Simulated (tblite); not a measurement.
## Run report: C₃H₁₁OPSi₃, geometry relaxation (part 1 of 2)

- system: C₃H₁₁OPSi₃
- method: GFN2-xTB geometry optimisation, gas phase (tblite 0.8.0)

It belongs to a series of runs on one base structure; here: H on Si replaced by ethynyl.

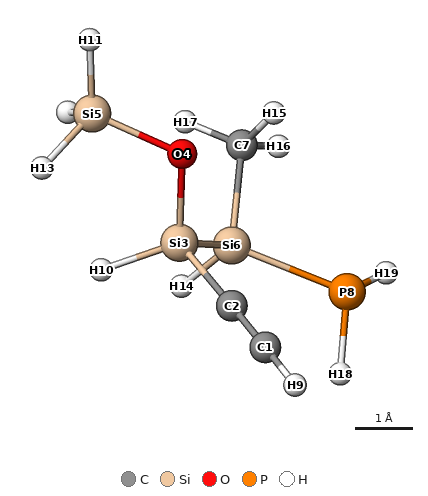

Fig. 1: The starting structure (ball-and-stick view, seen at a tilt; atoms are numbered from 1 in the order of the input).

## Input
```
{"job": {"kind": "relax", "xc": "GFN2-xTB", "basis": "xTB"}, "charge": 0, "multiplicity": 1}
C      0.091100     3.065500    -1.909400
C      0.330900     2.004300    -1.404600
Si     0.726600     0.391800    -0.650700
O      1.597300     0.723300     0.791200
Si     2.934900    -0.388900     0.890700
Si    -1.155600    -0.728100    -0.269000
C     -1.090200    -1.442200     1.468400
P     -2.885200     0.614000    -0.302800
H     -0.140900     3.990000    -2.369300
H      1.530800    -0.395800    -1.583000
H      3.749000    -0.124300     2.057300
H      2.442300    -1.780400     0.824400
H      3.689100    -0.163000    -0.351700
H     -1.264600    -1.856400    -1.210600
H     -0.884600    -0.605800     2.164100
H     -2.118800    -1.833600     1.725500
H     -0.340500    -2.253200     1.505400
H     -3.198600     0.872200    -1.697300
H     -4.022900    -0.080400     0.313900
```

The first line tells a small driver script what to run in tblite; the rest is the geometry in Å.

Machine: 1 CPU thread, shared host.

Launched with:
```bash
OMP_NUM_THREADS=1 python <driver script> task.json out
```

## What the program printed
```
step      E/eV     max force
  0    -646.68973    2.930
  1    -647.00921    1.968
  2    -647.21311    3.532
  3    -647.25727    4.534
  4    -647.43800    1.685
  5    -647.54945    0.981
  6    -647.62125    1.066
  7    -647.65143    0.440
  8    -647.68041    0.371
  9    -647.71146    0.635
 10    -647.74632    0.664
 11    -647.78533    0.594
 12    -647.82946    0.585
 13    -647.87455    0.518
 14    -647.90733    0.534
 15    -647.92733    0.368
 16    -647.94584    0.303
 17    -647.96175    0.313
 18    -647.97512    0.367
 19    -647.98767    0.375
 20    -647.99882    0.237
 21    -648.00681    0.174
 22    -648.01318    0.159
 23    -648.01996    0.228
 24    -648.02627    0.194
 25    -648.03164    0.168
 26    -648.03613    0.125
 27    -648.04047    0.141
 28    -648.04519    0.165
 29    -648.04995    0.202
 30    -648.05443    0.163
 31    -648.05911    0.192
 32    -648.06451    0.181
 33    -648.06945    0.134
 34    -648.07290    0.130
 35    -648.07553    0.120
 36    -648.07832    0.147
 37    -648.08184    0.182
 38    -648.08571    0.282
 39    -648.08921    0.231
 40    -648.09190    0.113
 41    -648.09357    0.096
 42    -648.09532    0.158
 43    -648.09810    0.197
 44    -648.10071    0.145
 45    -648.10329    0.139
 46    -648.10536    0.102
 47    -648.10688    0.106
 48    -648.10811    0.106
 49    -648.10937    0.095
 50    -648.11106    0.139
 51    -648.11347    0.155
 52    -648.11638    0.119
 53    -648.11826    0.109
 54    -648.12001    0.099
 55    -648.12172    0.180
 56    -648.12344    0.113
 57    -648.12454    0.155
 58    -648.12542    0.054
 59    -648.12595    0.054
 60    -648.12693    0.090
 61    -648.12826    0.095
 62    -648.12983    0.121
 63    -648.13114    0.087
 64    -648.13211    0.125
 65    -648.13300    0.079
 66    -648.13428    0.101
 67    -648.13609    0.126
 68    -648.13685    0.307
 69    -648.13852    0.113
 70    -648.13936    0.065
 71    -648.14038    0.055
 72    -648.14120    0.066
 73    -648.14225    0.074
 74    -648.14327    0.062
 75    -648.14416    0.054
 76    -648.14475    0.062
 77    -648.14525    0.059
 78    -648.14574    0.062
 79    -648.14621    0.049
 80    -648.14655    0.056
 81    -648.14677    0.045
 82    -648.14692    0.030
 83    -648.14703    0.020
 84    -648.14709    0.017
 85    -648.14715    0.018
 86    -648.14721    0.018
 87    -648.14729    0.020
 88    -648.14737    0.018
 89    -648.14743    0.012
 90    -648.14745    0.010
 91    -648.14746    0.009
```

## Trajectory as extended XYZ (Å, eV, eV/Å), 25 of the 92 frames kept, from step=0 to step=91
```
19
Properties=species:S:1:pos:R:3:forces:R:3 step=0 energy=-646.68973
C     0.0911    3.0655   -1.9094   -0.1500   0.4940  -0.2800
C     0.3309    2.0043   -1.4046    0.2200   0.3130  -0.1250
Si    0.7266    0.3918   -0.6507    1.1000   0.8410   1.1340
O     1.5973    0.7233    0.7912    1.1220  -2.2470  -1.5090
Si    2.9349   -0.3889    0.8907   -1.0530   1.0240  -0.2830
Si   -1.1556   -0.7281   -0.2690   -0.7610  -0.9550  -0.2460
C    -1.0902   -1.4422    1.4684   -1.0360  -0.2760   0.5270
P    -2.8852    0.6140   -0.3028   -1.0250   1.2470   0.3350
H    -0.1409    3.9900   -2.3693    0.0230  -0.1670   0.1220
H     1.5308   -0.3958   -1.5830    0.1720   0.1230  -0.2190
H     3.7490   -0.1243    2.0573   -0.2210   0.1920   0.1640
H     2.4423   -1.7804    0.8244   -0.0110   0.2800   0.1760
H     3.6891   -0.1630   -0.3517    0.0520   0.0020   0.2450
H    -1.2646   -1.8564   -1.2106   -0.0420  -0.1770  -0.0900
H    -0.8846   -0.6058    2.1641    0.1310  -0.8080  -0.2000
H    -2.1188   -1.8336    1.7255    1.2420   0.1460  -0.0170
H    -0.3405   -2.2532    1.5054   -0.5310   0.5940   0.4180
H    -3.1986    0.8722   -1.6973   -0.1190  -0.8400   1.0940
H    -4.0229   -0.0804    0.3139    0.8860   0.2150  -1.2470
19
Properties=species:S:1:pos:R:3:forces:R:3 step=4 energy=-647.43800
C     0.0846    3.0873   -1.9218    0.3330  -1.2630   0.6230
C     0.3574    2.0243   -1.4050   -0.0890   1.5690  -0.6080
Si    0.7437    0.4194   -0.6288   -0.4400  -0.4190  -0.4280
O     1.6502    0.6131    0.7157    0.1580  -0.1910  -0.0010
Si    2.9339   -0.3755    0.8839    0.2920  -0.2660  -0.0890
Si   -1.1967   -0.7527   -0.2797   -0.1430   0.3690  -0.1150
C    -1.1226   -1.4461    1.4730   -0.1410  -0.0320  -0.1000
P    -2.9213    0.7069   -0.2654    0.4010   0.4690   0.3670
H    -0.1463    3.9988   -2.3719   -0.1240   0.3250  -0.1630
H     1.5371   -0.3745   -1.5941   -0.0300   0.2460  -0.1000
H     3.7188   -0.1052    2.0624   -0.1500   0.2580   0.2620
H     2.4428   -1.7527    0.8407   -0.0100  -0.0550   0.1550
H     3.6982   -0.1626   -0.3326    0.3230  -0.0010  -0.0510
H    -1.2733   -1.8793   -1.2253   -0.1730  -0.0920  -0.0600
H    -0.8746   -0.6517    2.1629    0.0520   0.0420   0.1890
H    -2.0834   -1.8483    1.7469   -0.1930  -0.2420   0.2990
H    -0.3730   -2.2212    1.5397    0.0620  -0.1180   0.1560
H    -3.2169    0.8023   -1.6215   -0.2090  -0.4570   0.2550
H    -3.9685   -0.0731    0.2135    0.0820  -0.1400  -0.5900
19
Properties=species:S:1:pos:R:3:forces:R:3 step=8 energy=-647.68041
C     0.0806    3.1086   -1.9313    0.1010  -0.1710   0.1260
C     0.4070    2.0776   -1.4015    0.0050   0.2900  -0.0700
Si    0.7094    0.4110   -0.6730    0.0960   0.0940  -0.1130
O     1.6707    0.5345    0.6551   -0.1040  -0.0440  -0.1040
Si    2.9849   -0.4056    0.8736    0.0010  -0.0210  -0.0190
Si   -1.2412   -0.7303   -0.2877    0.0830  -0.0910   0.2640
C    -1.1509   -1.4547    1.4764    0.0110  -0.0550   0.1180
P    -2.9042    0.8026   -0.2096   -0.1270  -0.3070  -0.1600
H    -0.1608    4.0253   -2.3839   -0.0350   0.0690  -0.0260
H     1.5382   -0.3302   -1.6295   -0.0250   0.0550  -0.3030
H     3.6763   -0.0536    2.1033   -0.1790   0.1430  -0.0010
H     2.4440   -1.7632    0.8748    0.1600  -0.1480   0.1050
H     3.7643   -0.1659   -0.3341    0.2860  -0.1040   0.0660
H    -1.3111   -1.8906   -1.2332   -0.2420   0.2420   0.1440
H    -0.8714   -0.6729    2.1805   -0.1500   0.0360  -0.0160
H    -2.0926   -1.8876    1.8002   -0.0250   0.0100   0.0650
H    -0.3859   -2.2197    1.5705   -0.0110  -0.0700  -0.1310
H    -3.2456    0.7100   -1.5454    0.1470   0.1280  -0.1230
H    -3.9214   -0.0860    0.0873    0.0070  -0.0570   0.1760
19
Properties=species:S:1:pos:R:3:forces:R:3 step=11 energy=-647.78533
C     0.0863    3.1372   -1.9351    0.1430  -0.2680   0.1830
C     0.4476    2.1235   -1.3912   -0.1390   0.2560  -0.1630
Si    0.7078    0.4201   -0.7251    0.0010  -0.0540  -0.1300
O     1.6617    0.4865    0.6060    0.1950  -0.0990  -0.0520
Si    2.9968   -0.4146    0.8606    0.2490  -0.2630   0.0750
Si   -1.2416   -0.7239   -0.2402    0.2050   0.0300   0.0380
C    -1.1647   -1.4777    1.5117    0.0150   0.1090  -0.1490
P    -2.9072    0.7786   -0.2139   -0.1020   0.1190   0.0540
H    -0.1741    4.0466   -2.3918   -0.0110   0.0900  -0.0070
H     1.5311   -0.2936   -1.7199   -0.1240   0.0990  -0.1640
H     3.6199    0.0094    2.1351   -0.3250  -0.0180  -0.4190
H     2.4790   -1.8182    0.9163    0.3440   0.4260   0.0090
H     3.8724   -0.1918   -0.3286   -0.2140  -0.1700   0.5270
H    -1.3896   -1.8385   -1.2020   -0.1650  -0.0100  -0.0140
H    -0.9042   -0.6679    2.1904    0.0330  -0.1660   0.1380
H    -2.1074   -1.9055    1.8424    0.0560  -0.0390   0.0030
H    -0.3894   -2.2412    1.5543   -0.1170   0.0950   0.1320
H    -3.2275    0.6936   -1.5453    0.1380   0.0730  -0.2760
H    -3.9065   -0.1135    0.0687   -0.1830  -0.2110   0.2160
19
Properties=species:S:1:pos:R:3:forces:R:3 step=15 energy=-647.92733
C     0.1043    3.1845   -1.9342   -0.0340   0.1540  -0.0510
C     0.4931    2.1872   -1.3849   -0.1040  -0.3030   0.0210
Si    0.7174    0.4319   -0.8115    0.0050  -0.0140   0.0230
O     1.6973    0.3780    0.4986    0.0420   0.0520  -0.1920
Si    3.0439   -0.4570    0.8558   -0.1480   0.1800   0.1040
Si   -1.2244   -0.6980   -0.1889   -0.1960   0.1890  -0.2470
C    -1.1887   -1.4913    1.5436    0.0400   0.0890  -0.0120
P    -2.9459    0.7712   -0.2102   -0.1000  -0.0540  -0.0220
H    -0.1906    4.0865   -2.3967    0.0840  -0.0430   0.1060
H     1.4933   -0.2165   -1.8883   -0.1350   0.0510  -0.0660
H     3.4774    0.1055    2.1143    0.0600   0.1180   0.1880
H     2.5966   -1.8315    0.9805    0.0660  -0.3020   0.0070
H     3.9968   -0.2642   -0.2233    0.1310  -0.0550  -0.0720
H    -1.5360   -1.7705   -1.1613    0.0290  -0.0730  -0.0110
H    -0.9366   -0.6999    2.2418    0.1430  -0.0650   0.2060
H    -2.1142   -1.9403    1.8979   -0.0320   0.0330  -0.2160
H    -0.4161   -2.2521    1.5692    0.0630   0.0110   0.1610
H    -3.1719    0.6731   -1.5755    0.0710   0.0020   0.0920
H    -3.9054   -0.1875    0.0656    0.0170   0.0300  -0.0180
19
Properties=species:S:1:pos:R:3:forces:R:3 step=19 energy=-647.98767
C     0.1168    3.2045   -1.9252   -0.0040  -0.0930   0.0520
C     0.4778    2.1848   -1.3960   -0.1380   0.0530  -0.0680
Si    0.7096    0.4275   -0.8610   -0.1360  -0.1400  -0.0400
O     1.7302    0.3351    0.4039    0.0440   0.0210   0.0080
Si    3.0573   -0.4633    0.8789    0.0930  -0.1110  -0.0240
Si   -1.2488   -0.6588   -0.1990    0.0920  -0.2080   0.2980
C    -1.1861   -1.4743    1.5527    0.0820   0.0080   0.0070
P    -2.9890    0.7717   -0.2051    0.0500   0.0930   0.0810
H    -0.1796    4.1072   -2.3762    0.0620   0.0920   0.0520
H     1.4392   -0.1662   -1.9920   -0.0690  -0.0690  -0.0850
H     3.4099    0.1792    2.1342   -0.0010   0.0160   0.0420
H     2.6820   -1.8786    1.0148    0.0460   0.1050   0.0330
H     4.0760   -0.3169   -0.1645   -0.0190  -0.0120   0.0930
H    -1.6012   -1.7543   -1.1435    0.0890   0.0100   0.0510
H    -0.9233   -0.7366    2.3099   -0.0680   0.0520  -0.0770
H    -2.1196   -1.9434    1.8693    0.0200   0.1610  -0.1810
H    -0.4215   -2.2463    1.6098    0.0320   0.0350  -0.1510
H    -3.1317    0.6620   -1.5754   -0.0970   0.0050  -0.0020
H    -3.9078   -0.2240    0.0570   -0.0770  -0.0150  -0.0890
19
Properties=species:S:1:pos:R:3:forces:R:3 step=23 energy=-648.01996
C     0.1146    3.2038   -1.9166   -0.0490   0.0330  -0.0050
C     0.4311    2.1596   -1.4095   -0.0430  -0.0860   0.0200
Si    0.6903    0.4001   -0.8741    0.1140   0.0610  -0.0300
O     1.7501    0.3342    0.3702    0.0140  -0.0950  -0.0770
Si    3.0647   -0.4662    0.8914   -0.0220   0.1200   0.0310
Si   -1.2474   -0.6685   -0.1725    0.0030   0.1380  -0.1820
C    -1.1647   -1.4625    1.5568   -0.0240  -0.0150   0.0140
P    -2.9962    0.7731   -0.1932    0.0290  -0.1320  -0.0190
H    -0.1541    4.1265   -2.3491    0.0650   0.0030   0.0770
H     1.3986   -0.1714   -2.0351   -0.0800  -0.0740   0.0050
H     3.3976    0.1991    2.1494   -0.0540  -0.0600  -0.0810
H     2.7165   -1.8833    1.0293   -0.0350   0.0370   0.0690
H     4.0947   -0.3356   -0.1333    0.0830   0.0240   0.0070
H    -1.5910   -1.7560   -1.1274    0.0490  -0.0230   0.0640
H    -0.9228   -0.7352    2.3258   -0.0160   0.0650  -0.0100
H    -2.1210   -1.9093    1.8096   -0.0450  -0.0600   0.1040
H    -0.4087   -2.2391    1.5987    0.0340  -0.0400  -0.0240
H    -3.1359    0.6685   -1.5704   -0.0360   0.0330   0.1000
H    -3.9262   -0.2286    0.0425    0.0130   0.0710  -0.0630
19
Properties=species:S:1:pos:R:3:forces:R:3 step=27 energy=-648.04047
C     0.1086    3.2164   -1.9057    0.0240  -0.0260   0.0520
C     0.4028    2.1559   -1.4183    0.0260   0.0400  -0.0220
Si    0.6939    0.3922   -0.9217   -0.0920  -0.0360  -0.0400
O     1.7820    0.2715    0.2845    0.0040   0.0340  -0.0520
Si    3.0887   -0.4640    0.8987    0.0250  -0.0730  -0.0780
Si   -1.2422   -0.6462   -0.1674    0.0270  -0.0840   0.0460
C    -1.1655   -1.4590    1.5662   -0.0350   0.0370  -0.0730
P    -3.0058    0.7613   -0.1772   -0.0110   0.0610   0.0240
H    -0.1257    4.1596   -2.3117    0.0050   0.0040   0.0560
H     1.3371   -0.1690   -2.1209   -0.0230  -0.0820  -0.0030
H     3.3304    0.2381    2.1470    0.0090   0.0520   0.0600
H     2.7672   -1.8808    1.0816   -0.0590   0.0010   0.0520
H     4.1721   -0.3628   -0.0744    0.0520   0.0700   0.0100
H    -1.6143   -1.7470   -1.0900    0.0650  -0.0640  -0.0180
H    -0.9356   -0.7350    2.3464    0.0160  -0.0420  -0.0810
H    -2.1276   -1.9088    1.8087    0.0860  -0.0240   0.0520
H    -0.4057   -2.2384    1.5923   -0.0740   0.0880   0.0340
H    -3.1363    0.6671   -1.5467    0.0100   0.1070  -0.0920
H    -3.9340   -0.2421    0.0012   -0.0530  -0.0640   0.0750
19
Properties=species:S:1:pos:R:3:forces:R:3 step=30 energy=-648.05443
C     0.1041    3.2153   -1.8887    0.0300   0.1020   0.0050
C     0.3754    2.1392   -1.4282    0.1150  -0.0170   0.0190
Si    0.6854    0.3815   -0.9476   -0.0250  -0.1470   0.0670
O     1.7992    0.2550    0.2349    0.0740   0.0140  -0.0290
Si    3.0982   -0.4613    0.8944   -0.0120   0.0070   0.0080
Si   -1.2354   -0.6458   -0.1736   -0.1470  -0.0510   0.0070
C    -1.1674   -1.4471    1.5538    0.0010  -0.0490   0.0960
P    -3.0093    0.7520   -0.1685   -0.0420   0.0510  -0.0130
H    -0.0979    4.1738   -2.2686   -0.0560   0.0810   0.0100
H     1.2922   -0.2036   -2.1490    0.0250  -0.0700  -0.0700
H     3.3097    0.2510    2.1504   -0.0150   0.0280  -0.0520
H     2.7696   -1.8721    1.1171   -0.0330   0.0210  -0.0080
H     4.2121   -0.3545   -0.0478   -0.0220   0.0380   0.0400
H    -1.5875   -1.7665   -1.0722    0.0150  -0.0990  -0.0950
H    -0.9361   -0.7315    2.3357    0.0260   0.0990   0.0020
H    -2.1174   -1.9080    1.8099   -0.0500  -0.0150   0.0100
H    -0.4095   -2.2218    1.5892    0.0720  -0.0320  -0.0070
H    -3.1433    0.6998   -1.5429    0.0170   0.0730  -0.0260
H    -3.9517   -0.2459   -0.0056    0.0270  -0.0330   0.0360
19
Properties=species:S:1:pos:R:3:forces:R:3 step=34 energy=-648.07290
C     0.1126    3.2264   -1.8616    0.0810  -0.0770   0.0640
C     0.3825    2.1312   -1.4382    0.0530   0.0010  -0.0440
Si    0.6717    0.3504   -0.9725    0.0050   0.0900  -0.0750
O     1.8308    0.2351    0.1689   -0.0210  -0.0050  -0.0480
Si    3.1088   -0.4583    0.8895   -0.0540   0.0600   0.0340
Si   -1.2623   -0.6626   -0.1810    0.0180  -0.0520  -0.0160
C    -1.1740   -1.4457    1.5581    0.0360  -0.0040   0.0040
P    -3.0240    0.7542   -0.1622    0.0260  -0.0570   0.0000
H    -0.0845    4.2009   -2.2169   -0.0120  -0.1020   0.0790
H     1.2498   -0.2567   -2.1893   -0.0450   0.0250   0.0570
H     3.2797    0.2746    2.1401   -0.0140   0.0490  -0.0330
H     2.7589   -1.8563    1.1555    0.0170   0.0060  -0.0620
H     4.2551   -0.3330   -0.0108   -0.0450  -0.0290   0.0350
H    -1.5587   -1.8109   -1.0766   -0.0550   0.0090  -0.0250
H    -0.9329   -0.7082    2.3186   -0.0320   0.0180   0.0030
H    -2.1141   -1.9189    1.8321    0.0010   0.0400   0.0260
H    -0.4026   -2.2086    1.5887    0.0400  -0.0120   0.0120
H    -3.1474    0.7522   -1.5422   -0.0220  -0.0030   0.0470
H    -3.9591   -0.2568   -0.0077    0.0240   0.0420  -0.0580
19
Properties=species:S:1:pos:R:3:forces:R:3 step=38 energy=-648.08571
C     0.1429    3.2319   -1.8208   -0.0130   0.0350  -0.0080
C     0.4020    2.1157   -1.4584    0.0600  -0.0290   0.0390
Si    0.6613    0.3359   -1.0248   -0.0860  -0.2330   0.1340
O     1.8696    0.1847    0.0585   -0.0700   0.0390   0.0080
Si    3.1069   -0.4397    0.8954   -0.0030  -0.1020  -0.0930
Si   -1.2714   -0.6815   -0.1866    0.1140   0.0220   0.0060
C    -1.1689   -1.4430    1.5676   -0.0050   0.0380  -0.0670
P    -3.0323    0.7402   -0.1475    0.1310   0.0180   0.0380
H    -0.0697    4.2107   -2.1373   -0.0080   0.0930   0.0130
H     1.1765   -0.2823   -2.2530    0.0220  -0.0300  -0.0750
H     3.2130    0.3361    2.1179   -0.0430   0.1350   0.0970
H     2.7879   -1.8392    1.1858   -0.0360  -0.0060  -0.0260
H     4.3044   -0.3432    0.0663    0.0040   0.0210  -0.0320
H    -1.5766   -1.8363   -1.0748   -0.0480   0.0380   0.0120
H    -0.9435   -0.6906    2.3204    0.0330  -0.0220  -0.0490
H    -2.1092   -1.9135    1.8528    0.0740  -0.0010  -0.0230
H    -0.3867   -2.1983    1.5974   -0.0490   0.0510   0.0690
H    -3.1512    0.7900   -1.5233    0.0040  -0.0020  -0.0220
H    -3.9649   -0.2686   -0.0429   -0.0800  -0.0640  -0.0190
19
Properties=species:S:1:pos:R:3:forces:R:3 step=42 energy=-648.09532
C     0.1609    3.2296   -1.7942   -0.0280  -0.0180   0.0060
C     0.4212    2.1015   -1.4656   -0.0230  -0.0370   0.0400
Si    0.6482    0.3055   -1.0401    0.0690   0.0920  -0.1090
O     1.8819    0.1677    0.0110   -0.0370  -0.0040   0.0630
Si    3.0996   -0.4311    0.8917    0.0480  -0.0010   0.0660
Si   -1.2660   -0.6962   -0.1935   -0.0590  -0.0210   0.0010
C    -1.1641   -1.4362    1.5638    0.0260  -0.0030   0.0270
P    -3.0212    0.7260   -0.1395   -0.0410  -0.0120   0.0080
H    -0.0608    4.2186   -2.0850    0.0530  -0.0450   0.0460
H     1.1397   -0.3080   -2.2846    0.0060  -0.0250  -0.0240
H     3.1757    0.3786    2.1061   -0.0690   0.0160  -0.0470
H     2.7873   -1.8291    1.1930   -0.0460  -0.0070  -0.0050
H     4.3207   -0.3385    0.0984    0.0040   0.0250  -0.0540
H    -1.5858   -1.8487   -1.0758   -0.0390   0.0060  -0.0010
H    -0.9421   -0.6770    2.3083    0.0360   0.0480  -0.0160
H    -2.0966   -1.9102    1.8608   -0.0140  -0.0100  -0.0390
H    -0.3807   -2.1860    1.6122    0.0290  -0.0100   0.0340
H    -3.1530    0.8179   -1.5143    0.0440  -0.0160   0.0190
H    -3.9748   -0.2751   -0.0602    0.0400   0.0220  -0.0140
19
Properties=species:S:1:pos:R:3:forces:R:3 step=46 energy=-648.10536
C     0.1778    3.2166   -1.7546    0.0030  -0.0210   0.0350
C     0.4416    2.0793   -1.4635   -0.0540   0.0270  -0.0140
Si    0.6530    0.2772   -1.0813   -0.0210  -0.0590   0.0250
O     1.8902    0.1338   -0.0345   -0.0310  -0.0250  -0.0300
Si    3.0963   -0.4170    0.8961   -0.0610  -0.0060  -0.0810
Si   -1.2649   -0.7171   -0.2041    0.0610   0.0310  -0.0010
C    -1.1493   -1.4286    1.5658    0.0260  -0.0100  -0.0110
P    -3.0144    0.7069   -0.1239   -0.0330   0.0840   0.0170
H    -0.0322    4.2192   -1.9991    0.0290  -0.0050   0.0120
H     1.0939   -0.3479   -2.3399    0.0560   0.0080   0.0160
H     3.0966    0.4454    2.0722   -0.0110  -0.0070   0.0220
H     2.7742   -1.8129    1.2004    0.0080   0.0110   0.0410
H     4.3379   -0.3253    0.1301   -0.0300   0.0210  -0.0080
H    -1.6192   -1.8620   -1.0773   -0.0250  -0.0470  -0.0150
H    -0.9303   -0.6442    2.2865   -0.0370  -0.0050  -0.0030
H    -2.0811   -1.9071    1.8609    0.0120   0.0530   0.0210
H    -0.3625   -2.1722    1.6451    0.0460  -0.0010  -0.0270
H    -3.1392    0.8467   -1.4936    0.0640  -0.0010  -0.0150
H    -3.9779   -0.2813   -0.0929   -0.0020  -0.0490   0.0150
```

Cost: the GFN2-xTB geometry optimisation behind this (19 atoms in its input) needed 0.97 s of wall time on one thread of Arm Neoverse V2, with a peak memory of 0.18 GiB. The machine was shared with other jobs.
